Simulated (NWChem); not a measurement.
Single-point calculation, with input and output: CH4F2NSi (charge +1)

System: CH4F2NSi, charge +1.
Method: M06-2X/def2-SVP, RKS (NWChem 7.3.0).

The geometry is that of the parent species in another charge or spin state. The geometry comes from this level: PBE0-D4/def2-TZVP.

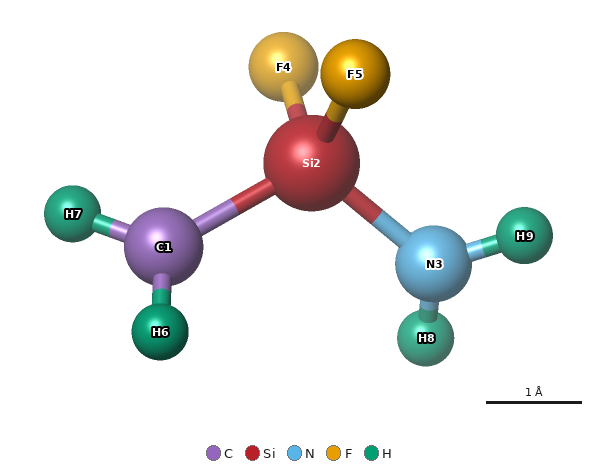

*The input geometry (ball-and-stick view, seen at a tilt; atoms are numbered from 1 in the order of the input).*

Input:
```
START mymol
memory 2200 mb
charge 1

GEOMETRY units atomic noautosym nocenter noautoz
   C   -1.44205001   2.19378306  -1.26101424
   Si   0.96961847  -0.11829686  -0.42008612
   N    0.07728980  -1.94093770   2.04033730
   F    1.63933741  -1.63536899  -2.93398878
   F    3.57366107   1.14328431   0.39495276
   H   -2.53412273   3.20157400   0.15061117
   H   -1.84361681   2.70249733  -3.20573140
   H   -1.63196748  -2.76977158   2.10307620
   H    1.35965795  -2.86425789   3.09952879
END

BASIS spherical bse
   * library def2-SVP
END

DFT
   xc m06-2x
   grid fine
   convergence energy 1e-08
   iterations 100
   mulliken
   noprint "final vectors analysis"
END

TASK dft energy
```

Hardware: 1 thread of Intel Xeon (Granite Rapids), 16 GiB of memory available, shared host.

Launched with:
```bash
nwchem mymol.nw > mymol.out
```

Log:
```
Northwest Computational Chemistry Package (NWChem) 7.3.0
             --------------------------------------------------------

           Job information
           ---------------

    nwchem branch   = 7.3.0
    use scalapack   = T
    input           = mymol.nw
    prefix          = mymol.
    data base       = ./mymol.db
    status          = startup
    nproc           =        1

           Memory information
           ------------------

    heap     =     72089600 doubles =      550.0 Mbytes
    stack    =     72089597 doubles =      550.0 Mbytes
    global   =    144179200 doubles =     1100.0 Mbytes (distinct from heap & stack)
    total    =    288358397 doubles =     2200.0 Mbytes
    verify   = yes
    hardfail = no

           Directory information
           ---------------------

  0 permanent = .
  0 scratch   = .

                                NWChem Input Module
                                -------------------

                             Geometry "geometry" -> ""
                             -------------------------

 Output coordinates in a.u. (scale by  1.000000000 to convert to a.u.)

  No.       Tag          Charge          X              Y              Z
 ---- ---------------- ---------- -------------- -------------- --------------
    1 C                    6.0000    -1.44205001     2.19378306    -1.26101424
    2 Si                  14.0000     0.96961847    -0.11829686    -0.42008612
    3 N                    7.0000     0.07728980    -1.94093770     2.04033730
    4 F                    9.0000     1.63933741    -1.63536899    -2.93398878
    5 F                    9.0000     3.57366107     1.14328431     0.39495276
    6 H                    1.0000    -2.53412273     3.20157400     0.15061117
    7 H                    1.0000    -1.84361681     2.70249733    -3.20573140
    8 H                    1.0000    -1.63196748    -2.76977158     2.10307620
    9 H                    1.0000     1.35965795    -2.86425789     3.09952879

      Atomic Mass
      -----------

      C                 12.000000
      Si                27.976930
      N                 14.003070
      F                 18.998400
      H                  1.007825

 Effective nuclear repulsion energy (a.u.)     250.6697115335

            Nuclear Dipole moment (a.u.)
            ----------------------------
        X                 Y               Z
 ---------------- ---------------- ----------------
    47.7303243700    -6.2387418400   -19.8687694400

            XYZ format geometry
            -------------------
     9
 geometry
 C                    -0.76310006     1.16090008    -0.66730005
 Si                    0.51310003    -0.06260001    -0.22230002
 N                     0.04090000    -1.02710007     1.07970008
 F                     0.86750006    -0.86540006    -1.55260011
 F                     1.89110013     0.60500005     0.20900002
 H                    -1.34100009     1.69420012     0.07970000
 H                    -0.97560007     1.43010010    -1.69640012
 H                    -0.86360006    -1.46570011     1.11290008
 H                     0.71950005    -1.51570011     1.64020012

 ==============================================================================
                                internuclear distances
 ------------------------------------------------------------------------------
       center one      |      center two      | atomic units |       a.u.
 ------------------------------------------------------------------------------
    2 Si               |   1 C                |     3.44514  |     3.44514
    3 N                |   2 Si               |     3.18935  |     3.18935
    4 F                |   2 Si               |     3.01160  |     3.01160
    5 F                |   2 Si               |     3.00615  |     3.00615
    6 H                |   1 C                |     2.04962  |     2.04962
    7 H                |   1 C                |     2.04987  |     2.04987
    8 H                |   3 N                |     1.90065  |     1.90065
    9 H                |   3 N                |     1.90233  |     1.90233
 ------------------------------------------------------------------------------
                         number of included internuclear distances:          8
 ==============================================================================

 ==============================================================================
                                 internuclear angles
 ------------------------------------------------------------------------------
        center 1       |       center 2       |       center 3       |  degrees
 ------------------------------------------------------------------------------
    2 Si               |   1 C                |   6 H                |   122.33
    2 Si               |   1 C                |   7 H                |   122.36
    6 H                |   1 C                |   7 H                |   115.28
    1 C                |   2 Si               |   3 N                |   112.08
    1 C                |   2 Si               |   4 F                |   106.86
    1 C                |   2 Si               |   5 F                |   113.01
    3 N                |   2 Si               |   4 F                |   114.73
    3 N                |   2 Si               |   5 F                |   105.84
    4 F                |   2 Si               |   5 F                |   104.19
    2 Si               |   3 N                |   8 H                |   121.75
    2 Si               |   3 N                |   9 H                |   121.22
    8 H                |   3 N                |   9 H                |   112.10
 ------------------------------------------------------------------------------
                            number of included internuclear angles:         12
 ==============================================================================

 Summary of "ao basis" -> "" (spherical)
 ------------------------------------------------------------------------------
       Tag                 Description            Shells   Functions and Types
 ---------------- ------------------------------  ------  ---------------------
 *                          def2-SVP                  on all atoms

                                 NWChem DFT Module
                                 -----------------

                      Basis "ao basis" -> "ao basis" (spherical)
                      -----
  [basis functions not shown]

 Summary of "ao basis" -> "ao basis" (spherical)
 ------------------------------------------------------------------------------
       Tag                 Description            Shells   Functions and Types
 ---------------- ------------------------------  ------  ---------------------
 C                          def2-SVP                 6       14   3s2p1d
 Si                         def2-SVP                 8       18   4s3p1d
 N                          def2-SVP                 6       14   3s2p1d
 F                          def2-SVP                 6       14   3s2p1d
 H                          def2-SVP                 3        5   2s1p

 Summary of "ao basis" -> "ao basis" (spherical)
 ------------------------------------------------------------------------------
       Tag                 Description            Shells   Functions and Types
 ---------------- ------------------------------  ------  ---------------------
 C                          def2-SVP                 6       14   3s2p1d
 Si                         def2-SVP                 8       18   4s3p1d
 N                          def2-SVP                 6       14   3s2p1d
 F                          def2-SVP                 6       14   3s2p1d
 H                          def2-SVP                 3        5   2s1p

  Caching 1-el integrals
  itol2e modified to match energy
  convergence criterion.
  tol_rho modified to match energy
  convergence criterion.

            General Information
            -------------------
          SCF calculation type: DFT
          Wavefunction type:  closed shell.
          No. of atoms     :     9
          No. of electrons :    48
           Alpha electrons :    24
            Beta electrons :    24
          Charge           :     1
          Spin multiplicity:     1
          Use of symmetry is: off; symmetry adaption is: off
          Maximum number of iterations: 100
          AO basis - number of functions:    94
                     number of shells:    44
          Convergence on energy requested:  1.00D-08
          Convergence on density requested:  1.00D-05
          Convergence on gradient requested:  5.00D-04

              XC Information
              --------------
                       M06-2X Method XC Functional
                     Hartree-Fock (Exact) Exchange  0.540
                        M06-2X Exchange Functional  1.000
                      M06-2X Correlation Potential  1.000

             Grid Information
             ----------------
          Grid used for XC integration:  fine
          Radial quadrature: Mura-Knowles
          Angular quadrature: Lebedev.
          Tag              B.-S. Rad. Rad. Pts. Rad. Cut. Ang. Pts.
          ---              ---------- --------- --------- ---------
          C                   0.70       70          11.0       590
          Si                  1.10      123           9.0       770
          N                   0.65       70          11.0       590
          F                   0.50       70          10.0       590
          H                   0.35       60          12.0       590
          Grid pruning is: on
          Number of quadrature shells:   643
          Spatial weights used:  Erf1

          Convergence Information
          -----------------------
          Convergence aids based upon iterative change in
          total energy or number of iterations.
          Levelshifting, if invoked, occurs when the
          HOMO/LUMO gap drops below (HL_TOL):  1.00D-02
          DIIS, if invoked, will attempt to extrapolate
          using up to (NFOCK): 10 stored Fock matrices.

                    Damping( 0%)  Levelshifting(0.5)       DIIS
                  --------------- ------------------- ---------------
          dE  on:    start            ASAP                start
          dE off:    2 iters        100 iters           100 iters

      Screening Tolerance Information
      -------------------------------
          Density screening/tol_rho:  1.00D-11
          AO Gaussian exp screening on grid/accAOfunc:  18
          CD Gaussian exp screening on grid/accCDfunc:  20
          XC Gaussian exp screening on grid/accXCfunc:  20
          Schwarz screening/accCoul:  1.00D-09

      Superposition of Atomic Density Guess
      -------------------------------------

 Sum of atomic energies:        -581.18967522

 Renormalizing density from      49.00 to     48

      Non-variational initial energy
      ------------------------------

 Total energy =    -575.253567
 1-e energy   =   -1276.519363
 2-e energy   =     450.596084
 HOMO         =      -0.666035
 LUMO         =      -0.472580

   Time after variat. SCF:      0.2

     ---------------------------------------------
      Total Density - Mulliken Population Analysis
     ---------------------------------------------

    Atom       Charge   Shell Charges
 -----------   ------   -------------------------------------------------------
    1 C    6     5.54   1.99  1.03  0.32  1.49  0.70  0.01
    2 Si  14    12.71   2.00  2.00  0.93  0.04  5.96  0.98  0.35  0.44
    3 N    7     7.79   1.99  1.07  0.39  2.79  1.55  0.01
    4 F    9     9.55   1.99  1.19  0.73  3.69  1.94  0.00
    5 F    9     9.54   1.99  1.19  0.73  3.68  1.94  0.00
    6 H    1     0.77   0.62  0.13  0.02
    7 H    1     0.77   0.62  0.13  0.02
    8 H    1     0.66   0.54  0.08  0.05
    9 H    1     0.67   0.54  0.08  0.05
   Time prior to 1st pass:      0.2

 Grid_pts file          = ./mymol.gridpts.0
 Record size in doubles =  12289        No. of grid_pts per rec  =   3070
 Max. records in memory =    179        Max. recs in file   = *********

           Memory utilization after 1st SCF pass:
           Heap Space remaining (MW):       36.33            36331168
          Stack Space remaining (MW):       72.09            72088860

   convergence    iter        energy       DeltaE   RMS-Dens  Diis-err    time
 ---------------- ----- ----------------- --------- --------- ---------  ------
 d= 0,ls=0.0,diis     1   -583.4719341825 -8.34D+02  2.70D-02  2.46D+00     1.7
 d= 0,ls=0.0,diis     2   -582.1199004222  1.35D+00  2.27D-02  9.45D+00     3.2
 d= 0,ls=0.0,diis     3   -583.6237791868 -1.50D+00  4.11D-03  7.83D-01     4.7
 d= 0,ls=0.0,diis     4   -583.7100775780 -8.63D-02  2.17D-03  1.09D-01     6.2
 d= 0,ls=0.0,diis     5   -583.7245998945 -1.45D-02  1.13D-03  2.35D-02     7.5
  Resetting Diis
 d= 0,ls=0.0,diis     6   -583.7275351223 -2.94D-03  2.93D-04  6.92D-04     9.1
 d= 0,ls=0.0,diis     7   -583.7276770074 -1.42D-04  9.87D-05  2.97D-05    10.6
 d= 0,ls=0.0,diis     8   -583.7276862174 -9.21D-06  4.24D-05  2.39D-05    12.1
 d= 0,ls=0.0,diis     9   -583.7276908161 -4.60D-06  5.95D-05  1.77D-06    13.7
 d= 0,ls=0.0,diis    10   -583.7276951399 -4.32D-06  6.13D-05  1.05D-06    15.2
 d= 0,ls=0.0,diis    11   -583.7276989953 -3.86D-06  1.03D-04  7.14D-07    16.7
 d= 0,ls=0.0,diis    12   -583.7277042396 -5.24D-06  1.95D-04  4.74D-07    18.2
 d= 0,ls=0.0,diis    13   -583.7277099869 -5.75D-06  5.83D-05  2.82D-07    19.8
 d= 0,ls=0.0,diis    14   -583.7277106148 -6.28D-07  2.13D-05  5.65D-08    21.3
 d= 0,ls=0.0,diis    15   -583.7277107153 -1.01D-07  1.04D-05  7.12D-09    22.8
 d= 0,ls=0.0,diis    16   -583.7277107307 -1.54D-08  1.71D-06  3.73D-09    24.4
 d= 0,ls=0.0,diis    17   -583.7277107318 -1.10D-09  9.13D-07  1.09D-10    25.9

         Total DFT energy =     -583.727710731839
      One electron energy =    -1295.545982145274
           Coulomb energy =      516.519952726047
    Exchange-Corr. energy =      -55.371392846122
 Nuclear repulsion energy =      250.669711533511

 Numeric. integr. density =       47.999999962912

     Total iterative time =     25.7s

     ---------------------------------------------
      Total Density - Mulliken Population Analysis
     ---------------------------------------------

    Atom       Charge   Shell Charges
 -----------   ------   -------------------------------------------------------
    1 C    6     5.90   1.99  1.05  0.36  1.79  0.70  0.01
    2 Si  14    12.97   2.00  1.98  0.86 -0.06  5.93  1.19  0.46  0.61
    3 N    7     7.41   1.99  0.95  0.44  2.49  1.54  0.01
    4 F    9     9.29   1.99  1.12  0.80  3.34  2.03  0.01
    5 F    9     9.28   1.99  1.12  0.79  3.34  2.02  0.01
    6 H    1     0.77   0.70  0.05  0.02
    7 H    1     0.77   0.70  0.05  0.02
    8 H    1     0.82   0.69  0.08  0.05
    9 H    1     0.79   0.67  0.07  0.05

     -------------------------------------------
      Total Density - Lowdin Population Analysis
     -------------------------------------------

    Atom       Charge   Shell Charges
 -----------   ------   -------------------------------------------------------
    1 C    6     5.56   1.97  0.73  0.37  1.58  0.89  0.03
    2 Si  14    13.40   2.00  1.92  0.54  0.22  5.82  1.21  0.76  0.93
    3 N    7     7.18   1.97  0.68  0.43  2.28  1.81  0.02
    4 F    9     9.15   1.98  1.01  0.76  3.21  2.19  0.01
    5 F    9     9.13   1.98  1.01  0.76  3.20  2.18  0.01
    6 H    1     0.89   0.60  0.21  0.08
    7 H    1     0.89   0.60  0.21  0.08
    8 H    1     0.90   0.58  0.20  0.13
    9 H    1     0.88   0.57  0.19  0.13

 center of mass
 --------------
 x =   1.09633288 y =  -0.13790440 z =  -0.46232805

 moments of inertia (a.u.)
 ------------------
         471.223323438200          14.635472923247          -3.093530171829
          14.635472923247         496.894307095883          16.709482346670
          -3.093530171829          16.709482346670         462.479509976860

     Multipole analysis of the density
     ---------------------------------

     L   x y z        total         alpha         beta         nuclear
     -   - - -        -----         -----         ----         -------
     0   0 0 0      1.000000    -24.000000    -24.000000     49.000000

     1   1 0 0     -1.792446    -24.761385    -24.761385     47.730324
     1   0 1 0      1.316821      3.777781      3.777781     -6.238742
     1   0 0 1     -0.427515      9.720627      9.720627    -19.868769

     2   2 0 0    -21.341174   -100.240646   -100.240646    179.140119
     2   1 1 0     -3.570762      8.946567      8.946567    -21.463895
     2   1 0 1      2.680730     10.321707     10.321707    -17.962684
     2   0 2 0    -16.267729    -70.486689    -70.486689    124.705649
     2   0 1 1     -6.379015      6.440840      6.440840    -19.260695
     2   0 0 2    -21.398538    -82.879416    -82.879416    144.360295

 Task  times  cpu:       25.9s     wall:       25.9s
 Total times  cpu:       25.9s     wall:       25.9s
```

Summary:

```json
{"quantity": "outcome", "value": "converged"}
{"quantity": "total energy", "value": "−583.727711 hartree"}
{"quantity": "basis functions", "value": "94"}
{"quantity": "wall time", "value": "27 s"}
{"quantity": "peak memory", "value": "0.11 GiB"}
```
